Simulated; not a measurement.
## Rb3N (model cell, started as BiF3 type), mode at q = (0, -0.5, -0.5) of 90.1i cm⁻¹, pattern of space group no. 59: energy from the parent against largest atomic shift, fitted and tested on a withheld row

System: Rb3N (model cell, started as BiF3 type), mode at q = (0, -0.5, -0.5) of 90.1i cm⁻¹, pattern of space group no. 59, 2 N and 6 Rb in the cell. Cell as run: a = 5.352, b = 5.352, c = 7.569 Å, angles 90.0, 90.0, 90.0°, 8 atoms. From the study “Rb3N (model cell, started as BiF3 type): a soft mode frozen in”.

Method: DFT PBEsol, scalar-relativistic, plane waves, PAW. Settings shared by all rows: cutoff 420 eV, Methfessel-Paxton occupations, smearing width 0.15 eV. Each path keeps the symmetry of its pattern, so a lower phase may lie along a pattern not tried. The volume moved by more than a tenth on the k mesh of the start, so the energy gain is rough. An optical mode within 15 cm⁻¹ of zero is at the mercy of small errors in the force constants, and even its sign is uncertain. A phonon run warned that its eigensolver left some bands unconverged in a pass. The starting cell was built on a prototype and not taken from a measurement, so the phase need not exist.

Computed values, one withheld:

| largest atomic shift (Å) | energy from the parent (meV/atom) |
| --- | --- |
| 0 | 0.00 |
| 0.04 | -0.10 |
| 0.08 | ? |
| 0.14 | -1.13 |
| 0.22 | -2.68 |
| 0.32 | -5.20 |
| 0.45 | -8.60 |
| 0.6 | -10.57 |

Q: Choose a law, fit it, and give the withheld energy from the parent (largest atomic shift = 0.08 Å).

**Law.** Measured from the parent, where it is zero, the energy is expanded in even powers of the amplitude, as for a mode whose two signs are alike. In symbols, E = c2 u² + c4 u⁴ + c6 u⁶, with energy from the parent in meV/atom.

**Fit.** Least squares on 6 rows gives c2 = -59.3452, c4 = 83.4415 and c6 = -0.42508.

| largest atomic shift (Å) | computed | fit | computed − fit |
| --- | --- | --- | --- |
| 0.04 | -0.10 | -0.095 | -0.005 |
| 0.14 | -1.13 | -1.131 | 0.001 |
| 0.22 | -2.68 | -2.677 | -0.003 |
| 0.32 | -5.20 | -5.202 | 0.002 |
| 0.45 | -8.60 | -8.599 | -0.001 |
| 0.6 | -10.57 | -10.570 | 0.000 |

The quadratic term is negative, so the parent is unstable along this mode; the fit's minimum lies at u = 0.597 Å, 10.6 meV/atom down.

**Prediction.** At largest atomic shift = 0.08 Å the law predicts -0.376 meV/atom. The computed value is -0.38 meV/atom, within one unit of its last digit of the prediction. The row lies between fitted rows, so this is an interpolation. The miss is of the size of the rounding of the printed values.

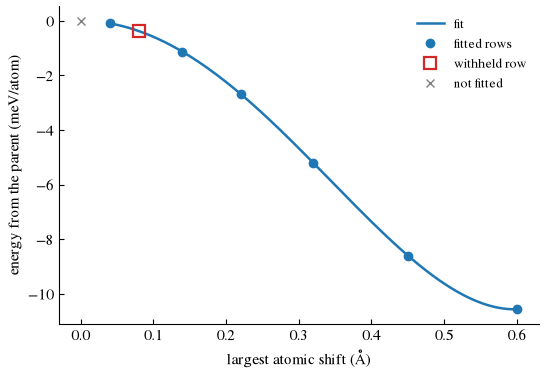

The rows, the fitted law and the withheld row.

Wall times in the study that this comes from, which may hold more runs than are used here (PBEsol, Rb3N, cutoff 420 eV), all on 4 threads of Intel Xeon 6975P-C (Granite Rapids), shared host:

| run | atoms | k-mesh | q-mesh | runs | wall time |
| --- | --- | --- | --- | --- | --- |
| SCF | 4 | 4×4×4 | – | 1 | 0.34 s |
| cell relaxation | 4 | 6×6×6 | – | 1 | 2.6 s |
| cell relaxation | 4 | 8×8×8 | – | 2 | 2.1 to 2.8 s each |
| DFPT phonons | 4 | 8×8×8 | 2×2×2 | 1 | 50 s |
| SCF | 8 | 6×6×4 | – | 8 | 2 to 5.2 s each |

[Hosts, paths, dates, database ids (printed as entryN), source tags and the programs' standing remarks are cut or masked in the printed files.]
